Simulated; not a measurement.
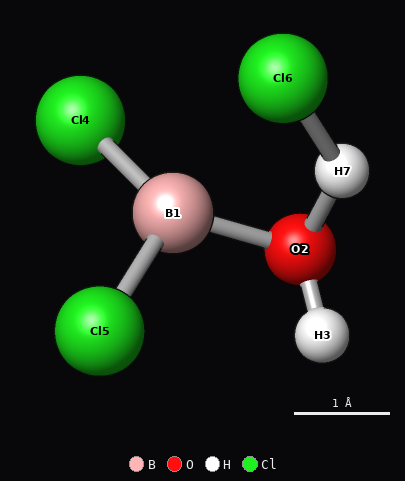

Figure 1. The starting structure (ball-and-stick view, seen at a tilt; atoms are numbered from 1 in the order of the input). Bond lengths as drawn: B–Cl 1.77 to 1.78 Å, B–O 1.49 Å, Cl–H 1.56 Å and H–O 0.97 to 1.23 Å.

# BH$_{2}$Cl$_{3}$O: molecular dynamics (part 1 of 3)

- system: BH$_{2}$Cl$_{3}$O
- method: RKS B3LYP/def2-SVP

It belongs to a series of runs on one base structure; here: dynamics from the highest image of the converged band. Figures and captions count atoms from 1; the log counts them from 0 in places.

### Log
```
Engine: dft, aarch64-unknown-linux-gnu
Functional definition: B3LYP
  parameter a0 = 0.2
  parameter ax = 0.72
  parameter ac = 0.81
  exchange = (1 - a0 - ax)*slater_x + ax*b88_x + a0*exact_x
  correlation = (1 - ac)*vwn_rpa_c + ac*lyp_c
938 factors; integrals over basis functions are off by at most 3.6e-4 eV
mean field evaluation 1: about -40311.3295 eV, gradient 4.0e1 eV
mean field evaluation 2: about -40307.5987 eV, gradient 6.2e1 eV
mean field evaluation 4: about -40314.0719 eV, gradient 1.6e0 eV
mean field evaluation 8: about -40314.1204 eV, gradient 6.3e-2 eV
mean field -40314.12042678 eV, -1481.5165997917 hartree, gradient 6.2e-5 eV, S^2 0.000000; 0 other end points of the search recorded, 0 dependent functions left out
the calculation of the forces begins
reference -40314.12063810 eV, -1481.5166075577 hartree; 33, 33 occupied and 59, 59 virtual orbitals, 938 factors
md step     0: t =     0.00 fs  T =   100.0 K  F+E_penalty+E_count = -40314.12042678 eV  E_kin = 0.064630 eV  conserved = -40314.05579678 eV  (25 SCF iters)
these checks for a lower state are left out or cut short: starts, cluster_reference, orbital_swaps, neighbouring_geometries, increment
938 factors; integrals over basis functions are off by at most 3.8e-4 eV
mean field evaluation 16: about -40314.0769 eV, gradient 7.1e-1 eV
mean field -40314.12036406 eV, -1481.5165974871 hartree, gradient 8.4e-6 eV, S^2 0.000000; 0 other end points of the search recorded, 0 dependent functions left out
the calculation of the forces begins
reference -40314.12057528 eV, -1481.5166052493 hartree; 33, 33 occupied and 59, 59 virtual orbitals, 938 factors
md step     1: t =     0.50 fs  T =    99.9 K  F+E_penalty+E_count = -40314.12036406 eV  E_kin = 0.064568 eV  conserved = -40314.05579593 eV  (32 SCF iters)
[... from here on the SCF iterations and repeated set-up lines of each step are left out, up to the last step ...]
md step     2: t =     1.00 fs  T =    99.7 K  F+E_penalty+E_count = -40314.12022559 eV  E_kin = 0.064433 eV  conserved = -40314.05579294 eV  (32 SCF iters)
md step     3: t =     1.50 fs  T =    99.5 K  F+E_penalty+E_count = -40314.12006343 eV  E_kin = 0.064275 eV  conserved = -40314.05578884 eV  (33 SCF iters)
md step     4: t =     2.00 fs  T =    99.3 K  F+E_penalty+E_count = -40314.11995033 eV  E_kin = 0.064166 eV  conserved = -40314.05578473 eV  (32 SCF iters)
md step     5: t =     2.50 fs  T =    99.3 K  F+E_penalty+E_count = -40314.11996163 eV  E_kin = 0.064180 eV  conserved = -40314.05578157 eV  (32 SCF iters)
md step     6: t =     3.00 fs  T =    99.6 K  F+E_penalty+E_count = -40314.12016124 eV  E_kin = 0.064382 eV  conserved = -40314.05577960 eV  (32 SCF iters)
md step     7: t =     3.50 fs  T =   100.3 K  F+E_penalty+E_count = -40314.12059771 eV  E_kin = 0.064819 eV  conserved = -40314.05577848 eV  (32 SCF iters)
md step     8: t =     4.00 fs  T =   101.4 K  F+E_penalty+E_count = -40314.12131049 eV  E_kin = 0.065533 eV  conserved = -40314.05577742 eV  (32 SCF iters)
md step     9: t =     4.50 fs  T =   103.0 K  F+E_penalty+E_count = -40314.12234231 eV  E_kin = 0.066567 eV  conserved = -40314.05577547 eV  (32 SCF iters)
md step    10: t =     5.00 fs  T =   105.2 K  F+E_penalty+E_count = -40314.12375189 eV  E_kin = 0.067979 eV  conserved = -40314.05577276 eV  (32 SCF iters)
md step    11: t =     5.50 fs  T =   108.1 K  F+E_penalty+E_count = -40314.12561744 eV  E_kin = 0.069848 eV  conserved = -40314.05576943 eV  (32 SCF iters)
md step    12: t =     6.00 fs  T =   111.8 K  F+E_penalty+E_count = -40314.12803215 eV  E_kin = 0.072266 eV  conserved = -40314.05576631 eV  (32 SCF iters)
md step    13: t =     6.50 fs  T =   116.6 K  F+E_penalty+E_count = -40314.13109099 eV  E_kin = 0.075327 eV  conserved = -40314.05576413 eV  (32 SCF iters)
md step    14: t =     7.00 fs  T =   122.4 K  F+E_penalty+E_count = -40314.13487772 eV  E_kin = 0.079115 eV  conserved = -40314.05576319 eV  (32 SCF iters)
md step    15: t =     7.50 fs  T =   129.5 K  F+E_penalty+E_count = -40314.13945928 eV  E_kin = 0.083696 eV  conserved = -40314.05576290 eV  (28 SCF iters)
md step    16: t =     8.00 fs  T =   137.9 K  F+E_penalty+E_count = -40314.14489197 eV  E_kin = 0.089130 eV  conserved = -40314.05576217 eV  (32 SCF iters)
md step    17: t =     8.50 fs  T =   147.7 K  F+E_penalty+E_count = -40314.15123531 eV  E_kin = 0.095475 eV  conserved = -40314.05576005 eV  (31 SCF iters)
md step    18: t =     9.00 fs  T =   159.1 K  F+E_penalty+E_count = -40314.15856345 eV  E_kin = 0.102807 eV  conserved = -40314.05575658 eV  (31 SCF iters)
md step    19: t =     9.50 fs  T =   172.1 K  F+E_penalty+E_count = -40314.16696254 eV  E_kin = 0.111209 eV  conserved = -40314.05575322 eV  (31 SCF iters)
md step    20: t =    10.00 fs  T =   186.8 K  F+E_penalty+E_count = -40314.17650774 eV  E_kin = 0.120755 eV  conserved = -40314.05575237 eV  (32 SCF iters)
md step    21: t =    10.50 fs  T =   203.4 K  F+E_penalty+E_count = -40314.18722558 eV  E_kin = 0.131469 eV  conserved = -40314.05575661 eV  (32 SCF iters)
md step    22: t =    11.00 fs  T =   221.7 K  F+E_penalty+E_count = -40314.19905612 eV  E_kin = 0.143289 eV  conserved = -40314.05576718 eV  (32 SCF iters)
md step    23: t =    11.50 fs  T =   241.5 K  F+E_penalty+E_count = -40314.21183598 eV  E_kin = 0.156053 eV  conserved = -40314.05578332 eV  (32 SCF iters)
md step    24: t =    12.00 fs  T =   262.3 K  F+E_penalty+E_count = -40314.22531564 eV  E_kin = 0.169514 eV  conserved = -40314.05580160 eV  (32 SCF iters)
md step    25: t =    12.50 fs  T =   283.8 K  F+E_penalty+E_count = -40314.23921421 eV  E_kin = 0.183397 eV  conserved = -40314.05581690 eV  (32 SCF iters)
md step    26: t =    13.00 fs  T =   305.5 K  F+E_penalty+E_count = -40314.25329689 eV  E_kin = 0.197472 eV  conserved = -40314.05582482 eV  (32 SCF iters)
md step    27: t =    13.50 fs  T =   327.4 K  F+E_penalty+E_count = -40314.26744839 eV  E_kin = 0.211625 eV  conserved = -40314.05582295 eV  (32 SCF iters)
md step    28: t =    14.00 fs  T =   349.5 K  F+E_penalty+E_count = -40314.28171540 eV  E_kin = 0.225905 eV  conserved = -40314.05581026 eV  (31 SCF iters)
md step    29: t =    14.50 fs  T =   372.1 K  F+E_penalty+E_count = -40314.29630657 eV  E_kin = 0.240516 eV  conserved = -40314.05579084 eV  (32 SCF iters)
md step    30: t =    15.00 fs  T =   395.7 K  F+E_penalty+E_count = -40314.31153550 eV  E_kin = 0.255765 eV  conserved = -40314.05577048 eV  (31 SCF iters)
md step    31: t =    15.50 fs  T =   420.8 K  F+E_penalty+E_count = -40314.32772934 eV  E_kin = 0.271973 eV  conserved = -40314.05575621 eV  (31 SCF iters)
md step    32: t =    16.00 fs  T =   447.7 K  F+E_penalty+E_count = -40314.34512186 eV  E_kin = 0.289369 eV  conserved = -40314.05575335 eV  (31 SCF iters)
md step    33: t =    16.50 fs  T =   476.6 K  F+E_penalty+E_count = -40314.36376593 eV  E_kin = 0.308001 eV  conserved = -40314.05576504 eV  (27 SCF iters)
md step    34: t =    17.00 fs  T =   507.0 K  F+E_penalty+E_count = -40314.38348926 eV  E_kin = 0.327699 eV  conserved = -40314.05579008 eV  (30 SCF iters)
md step    35: t =    17.50 fs  T =   538.6 K  F+E_penalty+E_count = -40314.40391668 eV  E_kin = 0.348094 eV  conserved = -40314.05582271 eV  (31 SCF iters)
md step    36: t =    18.00 fs  T =   570.5 K  F+E_penalty+E_count = -40314.42456293 eV  E_kin = 0.368709 eV  conserved = -40314.05585359 eV  (31 SCF iters)
md step    37: t =    18.50 fs  T =   602.1 K  F+E_penalty+E_count = -40314.44498001 eV  E_kin = 0.389108 eV  conserved = -40314.05587227 eV  (31 SCF iters)
md step    38: t =    19.00 fs  T =   632.9 K  F+E_penalty+E_count = -40314.46491639 eV  E_kin = 0.409045 eV  conserved = -40314.05587109 eV  (30 SCF iters)
md step    39: t =    19.50 fs  T =   663.1 K  F+E_penalty+E_count = -40314.48442410 eV  E_kin = 0.428573 eV  conserved = -40314.05585124 eV  (31 SCF iters)
md step    40: t =    20.00 fs  T =   693.2 K  F+E_penalty+E_count = -40314.50383978 eV  E_kin = 0.448017 eV  conserved = -40314.05582324 eV  (29 SCF iters)
md step    41: t =    20.50 fs  T =   723.8 K  F+E_penalty+E_count = -40314.52361620 eV  E_kin = 0.467811 eV  conserved = -40314.05580477 eV  (30 SCF iters)
md step    42: t =    21.00 fs  T =   755.4 K  F+E_penalty+E_count = -40314.54405190 eV  E_kin = 0.488240 eV  conserved = -40314.05581175 eV  (30 SCF iters)
md step    43: t =    21.50 fs  T =   787.9 K  F+E_penalty+E_count = -40314.56505194 eV  E_kin = 0.509203 eV  conserved = -40314.05584938 eV  (30 SCF iters)
md step    44: t =    22.00 fs  T =   820.3 K  F+E_penalty+E_count = -40314.58605929 eV  E_kin = 0.530152 eV  conserved = -40314.05590724 eV  (30 SCF iters)
md step    45: t =    22.50 fs  T =   851.4 K  F+E_penalty+E_count = -40314.60621482 eV  E_kin = 0.550249 eV  conserved = -40314.05596559 eV  (29 SCF iters)
md step    46: t =    23.00 fs  T =   879.9 K  F+E_penalty+E_count = -40314.62466206 eV  E_kin = 0.568657 eV  conserved = -40314.05600524 eV  (29 SCF iters)
md step    47: t =    23.50 fs  T =   904.9 K  F+E_penalty+E_count = -40314.64083647 eV  E_kin = 0.584818 eV  conserved = -40314.05601801 eV  (30 SCF iters)
md step    48: t =    24.00 fs  T =   926.2 K  F+E_penalty+E_count = -40314.65459367 eV  E_kin = 0.598585 eV  conserved = -40314.05600908 eV  (30 SCF iters)
md step    49: t =    24.50 fs  T =   944.1 K  F+E_penalty+E_count = -40314.66613386 eV  E_kin = 0.610141 eV  conserved = -40314.05599260 eV  (29 SCF iters)
md step    50: t =    25.00 fs  T =   959.0 K  F+E_penalty+E_count = -40314.67578052 eV  E_kin = 0.619796 eV  conserved = -40314.05598473 eV  (30 SCF iters)
md step    51: t =    25.50 fs  T =   971.3 K  F+E_penalty+E_count = -40314.68372260 eV  E_kin = 0.627724 eV  conserved = -40314.05599826 eV  (25 SCF iters)
md step    52: t =    26.00 fs  T =   980.6 K  F+E_penalty+E_count = -40314.68981994 eV  E_kin = 0.633783 eV  conserved = -40314.05603664 eV  (29 SCF iters)
md step    53: t =    26.50 fs  T =   986.3 K  F+E_penalty+E_count = -40314.69354555 eV  E_kin = 0.637452 eV  conserved = -40314.05609371 eV  (30 SCF iters)
md step    54: t =    27.00 fs  T =   987.0 K  F+E_penalty+E_count = -40314.69408300 eV  E_kin = 0.637928 eV  conserved = -40314.05615487 eV  (29 SCF iters)
md step    55: t =    27.50 fs  T =   981.5 K  F+E_penalty+E_count = -40314.69055789 eV  E_kin = 0.634357 eV  conserved = -40314.05620090 eV  (29 SCF iters)
md step    56: t =    28.00 fs  T =   968.8 K  F+E_penalty+E_count = -40314.68233528 eV  E_kin = 0.626119 eV  conserved = -40314.05621602 eV  (30 SCF iters)
md step    57: t =    28.50 fs  T =   948.6 K  F+E_penalty+E_count = -40314.66926713 eV  E_kin = 0.613072 eV  conserved = -40314.05619470 eV  (29 SCF iters)
md step    58: t =    29.00 fs  T =   921.6 K  F+E_penalty+E_count = -40314.65176839 eV  E_kin = 0.595621 eV  conserved = -40314.05614771 eV  (29 SCF iters)
md step    59: t =    29.50 fs  T =   889.0 K  F+E_penalty+E_count = -40314.63064720 eV  E_kin = 0.574549 eV  conserved = -40314.05609847 eV  (30 SCF iters)
md step    60: t =    30.00 fs  T =   852.1 K  F+E_penalty+E_count = -40314.60675069 eV  E_kin = 0.550681 eV  conserved = -40314.05606971 eV  (28 SCF iters)
md step    61: t =    30.50 fs  T =   811.6 K  F+E_penalty+E_count = -40314.58062464 eV  E_kin = 0.524556 eV  conserved = -40314.05606843 eV  (29 SCF iters)
md step    62: t =    31.00 fs  T =   768.0 K  F+E_penalty+E_count = -40314.55241021 eV  E_kin = 0.496330 eV  conserved = -40314.05608049 eV  (29 SCF iters)
md step    63: t =    31.50 fs  T =   721.0 K  F+E_penalty+E_count = -40314.52205791 eV  E_kin = 0.465979 eV  conserved = -40314.05607913 eV  (29 SCF iters)
md step    64: t =    32.00 fs  T =   671.0 K  F+E_penalty+E_count = -40314.48972661 eV  E_kin = 0.433684 eV  conserved = -40314.05604232 eV  (29 SCF iters)
md step    65: t =    32.50 fs  T =   619.1 K  F+E_penalty+E_count = -40314.45611659 eV  E_kin = 0.400152 eV  conserved = -40314.05596508 eV  (30 SCF iters)
md step    66: t =    33.00 fs  T =   567.4 K  F+E_penalty+E_count = -40314.42254813 eV  E_kin = 0.366689 eV  conserved = -40314.05585944 eV  (30 SCF iters)
md step    67: t =    33.50 fs  T =   518.4 K  F+E_penalty+E_count = -40314.39076738 eV  E_kin = 0.335019 eV  conserved = -40314.05574885 eV  (29 SCF iters)
md step    68: t =    34.00 fs  T =   474.9 K  F+E_penalty+E_count = -40314.36258544 eV  E_kin = 0.306930 eV  conserved = -40314.05565554 eV  (29 SCF iters)
md step    69: t =    34.50 fs  T =   439.3 K  F+E_penalty+E_count = -40314.33951762 eV  E_kin = 0.283922 eV  conserved = -40314.05559525 eV  (25 SCF iters)
md step    70: t =    35.00 fs  T =   413.1 K  F+E_penalty+E_count = -40314.32253653 eV  E_kin = 0.266964 eV  conserved = -40314.05557285 eV  (30 SCF iters)
md step    71: t =    35.50 fs  T =   396.7 K  F+E_penalty+E_count = -40314.31200024 eV  E_kin = 0.256418 eV  conserved = -40314.05558177 eV  (30 SCF iters)
md step    72: t =    36.00 fs  T =   390.1 K  F+E_penalty+E_count = -40314.30775693 eV  E_kin = 0.252149 eV  conserved = -40314.05560762 eV  (30 SCF iters)
md step    73: t =    36.50 fs  T =   392.6 K  F+E_penalty+E_count = -40314.30937664 eV  E_kin = 0.253743 eV  conserved = -40314.05563331 eV  (30 SCF iters)
md step    74: t =    37.00 fs  T =   403.5 K  F+E_penalty+E_count = -40314.31642225 eV  E_kin = 0.260775 eV  conserved = -40314.05564698 eV  (31 SCF iters)
md step    75: t =    37.50 fs  T =   422.4 K  F+E_penalty+E_count = -40314.32863543 eV  E_kin = 0.272986 eV  conserved = -40314.05564902 eV  (30 SCF iters)
md step    76: t =    38.00 fs  T =   449.1 K  F+E_penalty+E_count = -40314.34592571 eV  E_kin = 0.290271 eV  conserved = -40314.05565519 eV  (29 SCF iters)
md step    77: t =    38.50 fs  T =   483.4 K  F+E_penalty+E_count = -40314.36813109 eV  E_kin = 0.312442 eV  conserved = -40314.05568862 eV  (29 SCF iters)
md step    78: t =    39.00 fs  T =   524.4 K  F+E_penalty+E_count = -40314.39466991 eV  E_kin = 0.338905 eV  conserved = -40314.05576483 eV  (28 SCF iters)
md step    79: t =    39.50 fs  T =   570.1 K  F+E_penalty+E_count = -40314.42431202 eV  E_kin = 0.368433 eV  conserved = -40314.05587875 eV  (29 SCF iters)
md step    80: t =    40.00 fs  T =   617.8 K  F+E_penalty+E_count = -40314.45525815 eV  E_kin = 0.399253 eV  conserved = -40314.05600506 eV  (28 SCF iters)
md step    81: t =    40.50 fs  T =   664.4 K  F+E_penalty+E_count = -40314.48552181 eV  E_kin = 0.429410 eV  conserved = -40314.05611204 eV  (28 SCF iters)
md step    82: t =    41.00 fs  T =   707.5 K  F+E_penalty+E_count = -40314.51340670 eV  E_kin = 0.457227 eV  conserved = -40314.05617977 eV  (28 SCF iters)
md step    83: t =    41.50 fs  T =   745.2 K  F+E_penalty+E_count = -40314.53781932 eV  E_kin = 0.481613 eV  conserved = -40314.05620671 eV  (29 SCF iters)
md step    84: t =    42.00 fs  T =   776.9 K  F+E_penalty+E_count = -40314.55829234 eV  E_kin = 0.502084 eV  conserved = -40314.05620786 eV  (29 SCF iters)
md step    85: t =    42.50 fs  T =   802.3 K  F+E_penalty+E_count = -40314.57476090 eV  E_kin = 0.518558 eV  conserved = -40314.05620323 eV  (29 SCF iters)
md step    86: t =    43.00 fs  T =   821.7 K  F+E_penalty+E_count = -40314.58725257 eV  E_kin = 0.531045 eV  conserved = -40314.05620806 eV  (29 SCF iters)
md step    87: t =    43.50 fs  T =   834.6 K  F+E_penalty+E_count = -40314.59564500 eV  E_kin = 0.539417 eV  conserved = -40314.05622781 eV  (26 SCF iters)
md step    88: t =    44.00 fs  T =   840.7 K  F+E_penalty+E_count = -40314.59958017 eV  E_kin = 0.543323 eV  conserved = -40314.05625695 eV  (29 SCF iters)
md step    89: t =    44.50 fs  T =   839.0 K  F+E_penalty+E_count = -40314.59855304 eV  E_kin = 0.542271 eV  conserved = -40314.05628189 eV  (28 SCF iters)
md step    90: t =    45.00 fs  T =   829.1 K  F+E_penalty+E_count = -40314.59213216 eV  E_kin = 0.535847 eV  conserved = -40314.05628516 eV  (29 SCF iters)
md step    91: t =    45.50 fs  T =   810.7 K  F+E_penalty+E_count = -40314.58023267 eV  E_kin = 0.523979 eV  conserved = -40314.05625365 eV  (29 SCF iters)
md step    92: t =    46.00 fs  T =   784.7 K  F+E_penalty+E_count = -40314.56332135 eV  E_kin = 0.507136 eV  conserved = -40314.05618539 eV  (28 SCF iters)
md step    93: t =    46.50 fs  T =   752.5 K  F+E_penalty+E_count = -40314.54243656 eV  E_kin = 0.486341 eV  conserved = -40314.05609536 eV  (28 SCF iters)
md step    94: t =    47.00 fs  T =   716.3 K  F+E_penalty+E_count = -40314.51895717 eV  E_kin = 0.462948 eV  conserved = -40314.05600941 eV  (29 SCF iters)
md step    95: t =    47.50 fs  T =   678.1 K  F+E_penalty+E_count = -40314.49420156 eV  E_kin = 0.438250 eV  conserved = -40314.05595167 eV  (29 SCF iters)
```

Run time: the B3LYP/def2-SVP dynamics run behind this (7 atoms in its input) took 7.8 min of wall time on 2 threads of Arm Neoverse V1, with a peak memory of 0.19 GiB. Command: `dft run input.yaml --threads 2 --pin off --max-ram 3072MiB --backend cpu --events-out ev --progress --plain --runs-dir out`. The host was shared with other jobs. The program was a development build.
